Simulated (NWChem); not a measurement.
## Si2NH5F (charge +1): single-point calculation

- system: Si2NH5F, charge +1
- method: PBE/6-31G*, RKS (NWChem 7.3.0)

The run did not end well. The geometry is that of the parent species in another charge or spin state. The geometry comes from this level: PBE0-D4/def2-TZVP.

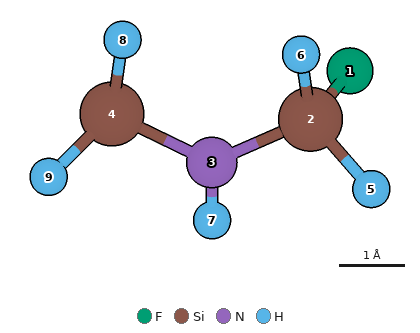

Figure 1. The structure as given in the input (ball-and-stick view, seen at a tilt; atoms are numbered from 1 in the order of the input). Bond lengths as drawn: F–Si 1.60 Å, H–N 1.01 Å, H–Si 1.48 to 1.49 Å and N–Si 1.71 to 1.74 Å.

**The input**
```
start fh5nsi2
title "FH5NSi2"
memory total 2200 mb
charge 1

geometry units angstroms noautosym nocenter noautoz
  F       -1.778200       1.208900      -1.181800
  Si      -0.288000       1.123600      -0.604900
  N        0.241500      -0.491400      -0.403000
  Si       0.023600      -1.533600       0.967900
  H        0.576300       1.799100      -1.598800
  H       -0.302800       1.779800       0.718800
  H        0.600400      -0.942200      -1.234500
  H       -0.246300      -0.650000       2.136200
  H        1.261800      -2.340700       1.182700
end

basis spherical bse
  F library 6-31G*
  Si library 6-31G*
  N library 6-31G*
  H library 6-31G*
end

dft
  xc xpbe96 cpbe96
  grid xfine
  convergence energy 1e-08
  iterations 100
  mulliken
  noprint "final vectors analysis"
end

task dft
```

Launched with:
```bash
nwchem fh5nsi2.nw > fh5nsi2.out
```

**What the program printed**
```
Northwest Computational Chemistry Package (NWChem) 7.3.0
             --------------------------------------------------------

           Job information
           ---------------

    nwchem branch   = 7.3.0
    use scalapack   = T
    input           = fh5nsi2.nw
    prefix          = fh5nsi2.
    data base       = ./fh5nsi2.db
    status          = startup
    nproc           =        1

           Memory information
           ------------------

    heap     =     72089594 doubles =      550.0 Mbytes
    stack    =     72089599 doubles =      550.0 Mbytes
    global   =    144179200 doubles =     1100.0 Mbytes (distinct from heap & stack)
    total    =    288358393 doubles =     2200.0 Mbytes
    verify   = yes
    hardfail = no

           Directory information
           ---------------------

  0 permanent = .
  0 scratch   = .

                                NWChem Input Module
                                -------------------

                                      FH5NSi2
                                      -------

 Scaling coordinates for geometry "geometry" by  1.889725989
 (inverse scale =  0.529177249)

                             Geometry "geometry" -> ""
                             -------------------------

 Output coordinates in angstroms (scale by  1.889725989 to convert to a.u.)

  No.       Tag          Charge          X              Y              Z
 ---- ---------------- ---------- -------------- -------------- --------------
    1 F                    9.0000    -1.77820000     1.20890000    -1.18180000
    2 Si                  14.0000    -0.28800000     1.12360000    -0.60490000
    3 N                    7.0000     0.24150000    -0.49140000    -0.40300000
    4 Si                  14.0000     0.02360000    -1.53360000     0.96790000
    5 H                    1.0000     0.57630000     1.79910000    -1.59880000
    6 H                    1.0000    -0.30280000     1.77980000     0.71880000
    7 H                    1.0000     0.60040000    -0.94220000    -1.23450000
    8 H                    1.0000    -0.24630000    -0.65000000     2.13620000
    9 H                    1.0000     1.26180000    -2.34070000     1.18270000

      Atomic Mass
      -----------

      F                 18.998400
      Si                27.976930
      N                 14.003070
      H                  1.007825

 Effective nuclear repulsion energy (a.u.)     217.0452672657

            Nuclear Dipole moment (a.u.)
            ----------------------------
        X                 Y               Z
 ---------------- ---------------- ----------------
   -30.4727764288     2.5441380984   -13.5508471189

            XYZ format geometry
            -------------------
     9
 geometry
 F                    -1.77820000     1.20890000    -1.18180000
 Si                   -0.28800000     1.12360000    -0.60490000
 N                     0.24150000    -0.49140000    -0.40300000
 Si                    0.02360000    -1.53360000     0.96790000
 H                     0.57630000     1.79910000    -1.59880000
 H                    -0.30280000     1.77980000     0.71880000
 H                     0.60040000    -0.94220000    -1.23450000
 H                    -0.24630000    -0.65000000     2.13620000
 H                     1.26180000    -2.34070000     1.18270000

 ==============================================================================
                                internuclear distances
 ------------------------------------------------------------------------------
       center one      |      center two      | atomic units |  angstroms
 ------------------------------------------------------------------------------
    2 Si               |   1 F                |     3.02403  |     1.60025
    3 N                |   2 Si               |     3.23434  |     1.71154
    4 Si               |   3 N                |     3.28020  |     1.73581
    5 H                |   2 Si               |     2.79727  |     1.48025
    6 H                |   2 Si               |     2.79207  |     1.47750
    7 H                |   3 N                |     1.91173  |     1.01164
    8 H                |   4 Si               |     2.81469  |     1.48947
    9 H                |   4 Si               |     2.82240  |     1.49355
 ------------------------------------------------------------------------------
                         number of included internuclear distances:          8
 ==============================================================================

 ==============================================================================
                                 internuclear angles
 ------------------------------------------------------------------------------
        center 1       |       center 2       |       center 3       |  degrees
 ------------------------------------------------------------------------------
    1 F                |   2 Si               |   3 N                |   112.39
    1 F                |   2 Si               |   5 H                |   106.10
    1 F                |   2 Si               |   6 H                |   106.86
    3 N                |   2 Si               |   5 H                |   109.22
    3 N                |   2 Si               |   6 H                |   108.45
    5 H                |   2 Si               |   6 H                |   113.87
    2 Si               |   3 N                |   4 Si               |   128.38
    2 Si               |   3 N                |   7 H                |   115.68
    4 Si               |   3 N                |   7 H                |   115.22
    3 N                |   4 Si               |   8 H                |   106.62
    3 N                |   4 Si               |   9 H                |   109.51
    8 H                |   4 Si               |   9 H                |   110.98
 ------------------------------------------------------------------------------
                            number of included internuclear angles:         12
 ==============================================================================

                      Basis "ao basis" -> "" (spherical)
                      -----
  [basis functions not shown]

 Summary of "ao basis" -> "" (spherical)
 ------------------------------------------------------------------------------
       Tag                 Description            Shells   Functions and Types
 ---------------- ------------------------------  ------  ---------------------
 F                           6-31G*                  6       14   3s2p1d
 Si                          6-31G*                  8       18   4s3p1d
 N                           6-31G*                  6       14   3s2p1d
 H                           6-31G*                  2        2   2s

  pbe96 is a nonlocal functional; adding pw91lda local functional.

                                 NWChem DFT Module
                                 -----------------

                                      FH5NSi2

 Summary of "ao basis" -> "ao basis" (spherical)
 ------------------------------------------------------------------------------
       Tag                 Description            Shells   Functions and Types
 ---------------- ------------------------------  ------  ---------------------
 F                           6-31G*                  6       14   3s2p1d
 Si                          6-31G*                  8       18   4s3p1d
 N                           6-31G*                  6       14   3s2p1d
 H                           6-31G*                  2        2   2s

  Caching 1-el integrals
  itol2e modified to match energy
  convergence criterion.
  tol_rho modified to match energy
  convergence criterion.

            General Information
            -------------------
          SCF calculation type: DFT
          Wavefunction type:  closed shell.
          No. of atoms     :     9
          No. of electrons :    48
           Alpha electrons :    24
            Beta electrons :    24
          Charge           :     1
          Spin multiplicity:     1
          Use of symmetry is: off; symmetry adaption is: off
          Maximum number of iterations: 100
          AO basis - number of functions:    74
                     number of shells:    38
          Convergence on energy requested:  1.00D-08
          Convergence on density requested:  1.00D-05
          Convergence on gradient requested:  5.00D-04

              XC Information
              --------------
          PerdewBurkeErnzerhof Exchange Functional  1.000
            Perdew 1991 LDA Correlation Functional  1.000 local
           PerdewBurkeErnz. Correlation Functional  1.000 non-local

             Grid Information
             ----------------
          Grid used for XC integration:  xfine
          Radial quadrature: Mura-Knowles
          Angular quadrature: Lebedev.
          Tag              B.-S. Rad. Rad. Pts. Rad. Cut. Ang. Pts.
          ---              ---------- --------- --------- ---------
          F                   0.50      100          13.0      1454
          Si                  1.10      125          11.0      1454
          N                   0.65      100           8.0      1454
          H                   0.35      100          12.0      1202
          Grid pruning is: on
          Number of quadrature shells:   950
          Spatial weights used:  Erf1

          Convergence Information
          -----------------------
          Convergence aids based upon iterative change in
          total energy or number of iterations.
          Levelshifting, if invoked, occurs when the
          HOMO/LUMO gap drops below (HL_TOL):  1.00D-02
          DIIS, if invoked, will attempt to extrapolate
          using up to (NFOCK): 10 stored Fock matrices.

                    Damping( 0%)  Levelshifting(0.5)       DIIS
                  --------------- ------------------- ---------------
          dE  on:    start            ASAP                start
          dE off:    2 iters        100 iters           100 iters

      Screening Tolerance Information
      -------------------------------
          Density screening/tol_rho:  1.00D-11
          AO Gaussian exp screening on grid/accAOfunc:  18
          CD Gaussian exp screening on grid/accCDfunc:  20
          XC Gaussian exp screening on grid/accXCfunc:  20
          Schwarz screening/accCoul:  1.00D-09

      Superposition of Atomic Density Guess
      -------------------------------------

 Sum of atomic energies:        -733.79184795

 Renormalizing density from      49.00 to     48

      Non-variational initial energy
      ------------------------------

 Total energy =    -725.560868
 1-e energy   =   -1418.904758
 2-e energy   =     476.298623
 HOMO         =      -0.634453
 LUMO         =      -0.367342

   Time after variat. SCF:      0.4

     ---------------------------------------------
      Total Density - Mulliken Population Analysis
     ---------------------------------------------

    Atom       Charge   Shell Charges
 -----------   ------   -------------------------------------------------------
    1 F    9     9.63   2.00  0.99  3.65  0.97  2.01  0.01
    2 Si  14    13.16   2.00  2.00  5.99  1.01  1.53  0.19  0.19  0.24
    3 N    7     8.20   2.00  0.87  2.84  0.76  1.72  0.01
    4 Si  14    12.90   2.00  2.00  5.99  1.07  1.27  0.26  0.18  0.14
    5 H    1     0.93   0.44  0.49
    6 H    1     0.95   0.45  0.50
    7 H    1     0.46   0.37  0.08
    8 H    1     0.91   0.42  0.49
    9 H    1     0.87   0.41  0.46
   Time prior to 1st pass:      0.4

 Grid_pts file          = ./fh5nsi2.gridpts.0
 Record size in doubles =  12289        No. of grid_pts per rec  =   3070
 Max. records in memory =    496        Max. recs in file   = *********

           Memory utilization after 1st SCF pass:
           Heap Space remaining (MW):       32.44            32435570
          Stack Space remaining (MW):       72.09            72088972

   convergence    iter        energy       DeltaE   RMS-Dens  Diis-err    time
 ---------------- ----- ----------------- --------- --------- ---------  ------
 d= 0,ls=0.0,diis     1   -735.6289673570 -9.53D+02  4.69D-02  1.95D+00     3.8
 Grid integrated density:      47.999999243831
 Requested integration accuracy:   0.10E-07
 d= 0,ls=0.5,diis     2   -732.4104438970  3.22D+00  1.43D-02  2.06D+01     6.5
 Grid integrated density:      47.999999209087
 Requested integration accuracy:   0.10E-07
 d= 0,ls=0.5,diis     3   -733.8619353196 -1.45D+00  1.05D-02  8.54D+00     9.3
 Grid integrated density:      47.999999151063
 Requested integration accuracy:   0.10E-07
 d= 0,ls=0.5,diis     4   -734.6377762525 -7.76D-01  7.74D-03  3.75D+00    11.9
 Grid integrated density:      47.999999062051
 Requested integration accuracy:   0.10E-07
 d= 0,ls=0.5,diis     5   -735.0087020532 -3.71D-01  9.87D-03  2.04D+00    14.8
 Grid integrated density:      47.999999314452
 Requested integration accuracy:   0.10E-07
 d= 0,ls=0.5,diis     6   -735.3814023557 -3.73D-01  9.56D-03  8.54D-01    17.4
 Grid integrated density:      47.999999501593
 Requested integration accuracy:   0.10E-07
 d= 0,ls=0.5,diis     7   -735.6449355662 -2.64D-01  6.35D-03  2.25D-01    19.9
 d= 0,ls=0.5,diis     8   -735.7409193869 -9.60D-02  4.30D-03  8.31D-02    22.5
  Resetting Diis
 d= 0,ls=0.5,diis     9   -735.7811752476 -4.03D-02  3.06D-03  3.87D-02    26.5
 d= 0,ls=0.5,diis    10   -735.7970836186 -1.59D-02  2.52D-03  2.02D-02    30.9
 d= 0,ls=0.5,diis    11   -735.8095679928 -1.25D-02  1.85D-03  1.19D-02    34.5
 d= 0,ls=0.5,diis    12   -735.8164516756 -6.88D-03  1.51D-03  6.14D-03    37.5
 d= 0,ls=0.5,diis    13   -735.8202227039 -3.77D-03  1.11D-03  4.35D-03    40.5
 d= 0,ls=0.5,diis    14   -735.8224508637 -2.23D-03  8.86D-04  4.87D-03    43.5
 d= 0,ls=0.5,diis    15   -735.8242492624 -1.80D-03  7.72D-04  4.99D-03    46.5
 d= 0,ls=0.5,diis    16   -735.8258559558 -1.61D-03  6.94D-04  4.17D-03    49.5
 d= 0,ls=0.5,diis    17   -735.8271651805 -1.31D-03  6.27D-04  3.65D-03    52.5
 d= 0,ls=0.5,diis    18   -735.8282867298 -1.12D-03  5.72D-04  2.93D-03    55.5
 d= 0,ls=0.5,diis    19   -735.8292083059 -9.22D-04  5.31D-04  2.30D-03    58.4
 d= 0,ls=0.5,diis    20   -735.8300010794 -7.93D-04  4.81D-04  1.60D-03    61.5
 d= 0,ls=0.5,diis    21   -735.8306346896 -6.34D-04  4.30D-04  1.13D-03    64.5
 d= 0,ls=0.5,diis    22   -735.8311201340 -4.85D-04  3.85D-04  9.20D-04    67.5
 d= 0,ls=0.5,diis    23   -735.8315093258 -3.89D-04  3.48D-04  7.29D-04    70.5
 d= 0,ls=0.5,diis    24   -735.8318196125 -3.10D-04  3.18D-04  5.78D-04    73.5
 d= 0,ls=0.5,diis    25   -735.8320714342 -2.52D-04  2.77D-04  4.05D-04    76.7
 d= 0,ls=0.5,diis    26   -735.8322643435 -1.93D-04  2.43D-04  3.16D-04    80.0
 d= 0,ls=0.5,diis    27   -735.8324169074 -1.53D-04  2.15D-04  2.48D-04    83.1
 d= 0,ls=0.5,diis    28   -735.8325373865 -1.20D-04  1.91D-04  1.98D-04    86.9
 d= 0,ls=0.5,diis    29   -735.8326323186 -9.49D-05  1.69D-04  1.56D-04    90.3
 d= 0,ls=0.5,diis    30   -735.8327052761 -7.30D-05  1.49D-04  1.33D-04    93.4
 d= 0,ls=0.5,diis    31   -735.8327628415 -5.76D-05  1.31D-04  1.11D-04    96.4
 d= 0,ls=0.5,diis    32   -735.8328073276 -4.45D-05  1.16D-04  9.73D-05    99.6
 d= 0,ls=0.5,diis    33   -735.8328432499 -3.59D-05  1.03D-04  8.22D-05   102.8
 d= 0,ls=0.5,diis    34   -735.8328730966 -2.98D-05  9.03D-05  5.74D-05   106.0
 d= 0,ls=0.5,diis    35   -735.8328949415 -2.18D-05  7.96D-05  4.90D-05   109.7
 d= 0,ls=0.5,diis    36   -735.8329126018 -1.77D-05  7.08D-05  3.92D-05   112.7
 d= 0,ls=0.5,diis    37   -735.8329268225 -1.42D-05  6.25D-05  3.01D-05   115.8
 d= 0,ls=0.5,diis    38   -735.8329377681 -1.09D-05  5.51D-05  2.41D-05   118.8
 d= 0,ls=0.5,diis    39   -735.8329462006 -8.43D-06  4.86D-05  2.00D-05   121.8
 d= 0,ls=0.5,diis    40   -735.8329528638 -6.66D-06  4.28D-05  1.64D-05   125.0
 d= 0,ls=0.5,diis    41   -735.8329581005 -5.24D-06  3.78D-05  1.34D-05   128.0
 d= 0,ls=0.5,diis    42   -735.8329622232 -4.12D-06  3.37D-05  1.09D-05   131.0
 d= 0,ls=0.5,diis    43   -735.8329655810 -3.36D-06  3.01D-05  8.37D-06   134.1
 d= 0,ls=0.5,diis    44   -735.8329682294 -2.65D-06  2.63D-05  6.62D-06   137.1
 d= 0,ls=0.5,diis    45   -735.8329702693 -2.04D-06  2.32D-05  5.13D-06   140.2
 d= 0,ls=0.5,diis    46   -735.8329718521 -1.58D-06  2.07D-05  4.08D-06   143.2
 d= 0,ls=0.5,diis    47   -735.8329731196 -1.27D-06  1.83D-05  3.18D-06   146.2
 d= 0,ls=0.5,diis    48   -735.8329741069 -9.87D-07  1.61D-05  2.52D-06   149.4
 d= 0,ls=0.5,diis    49   -735.8329748788 -7.72D-07  1.43D-05  2.01D-06   152.8
 d= 0,ls=0.5,diis    50   -735.8329754854 -6.07D-07  1.26D-05  1.61D-06   156.3
 d= 0,ls=0.5,diis    51   -735.8329759649 -4.80D-07  1.12D-05  1.27D-06   159.4
 d= 0,ls=0.5,diis    52   -735.8329763462 -3.81D-07  9.91D-06  9.82D-07   162.6
 d= 0,ls=0.5,diis    53   -735.8329766411 -2.95D-07  8.78D-06  7.73D-07   165.8
 d= 0,ls=0.5,diis    54   -735.8329768732 -2.32D-07  7.78D-06  6.10D-07   168.8
 d= 0,ls=0.5,diis    55   -735.8329770561 -1.83D-07  6.93D-06  4.83D-07   171.9
 d= 0,ls=0.5,diis    56   -735.8329772007 -1.45D-07  6.11D-06  3.83D-07   175.2
 d= 0,ls=0.5,diis    57   -735.8329773138 -1.13D-07  5.41D-06  3.00D-07   178.2
 d= 0,ls=0.5,diis    58   -735.8329774026 -8.89D-08  4.80D-06  2.34D-07   181.3
 d= 0,ls=0.5,diis    59   -735.8329774725 -6.99D-08  4.25D-06  1.84D-07   184.3
```

**Outcome**

- outcome: stopped at the time limit
- basis functions: 74
- hardware: 1 thread of Intel Xeon (Sapphire Rapids), 16 GiB of memory available, shared host
- wall time: 3.1 min
- peak memory: 0.14 GiB

**Diagnosis**

The run was cut off by its time limit, so the output is incomplete.
